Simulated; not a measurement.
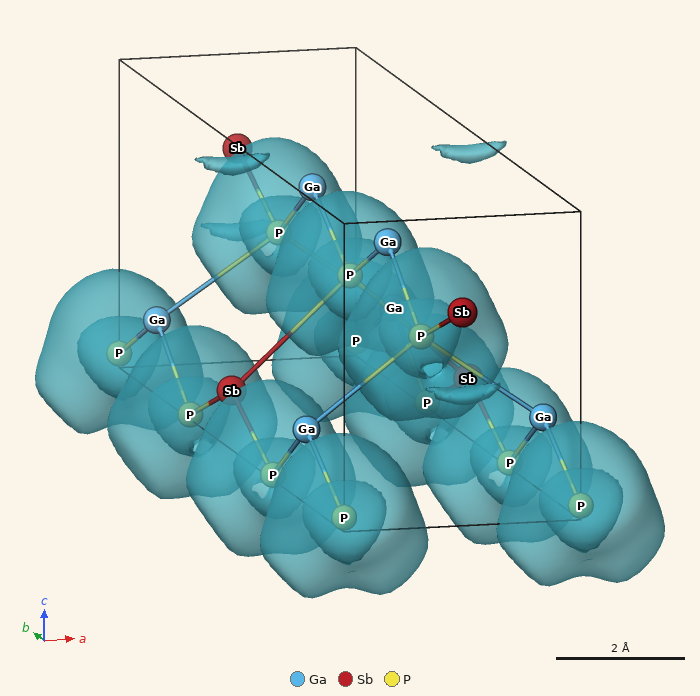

The picture shows: Ga2SbP3. Isosurface of the electron localisation function at 0.65 (cyan), seen slightly off an axis. Core shells and regions of very low density are left out. Sticks mark near contacts.

Space group Imm2; a cell that goes back to a database of computed crystals (as listed there, or changed since), not necessarily the ambient phase; started from the Cu2GeS3-44 prototype, which need not be the ambient phase.

Method: DFT, r2SCAN+rVV10, plane waves, PAW.

In a PAW calculation such maps are meaningful between the atoms, not at the nuclei.

Q: Where are the electrons localised?

A: At this value the surface marks out six regions on P in which the atom's valence shell and bonds are merged and two lobes on Sb, pointing away from the bonds (lone pairs), counted in one cell of 12 atoms. Regions shared between cells count once.

Values along some short contacts:
Ga–P (2.35 Å): the ELF peaks at about 0.90 in the valence shell of P, 0.8 Å from its nucleus, and is about 0.75 at the midpoint. Sb–P (2.59 Å): the ELF peaks at about 0.90 in the valence shell of P, 0.9 Å from its nucleus, and is about 0.75 at the midpoint.

The r2SCAN+rVV10 relaxation behind this (6 atoms in its input) needed 5 min of wall time on 2 threads of AMD EPYC 7R13 (Zen 3), with a peak memory of 1.2 GiB. The command was `dft run input.yaml --threads 2 --pin off --max-ram 29491MiB --backend cpu --events-out ev --progress --plain --runs-dir out`. The host was shared, and the program was a development build.
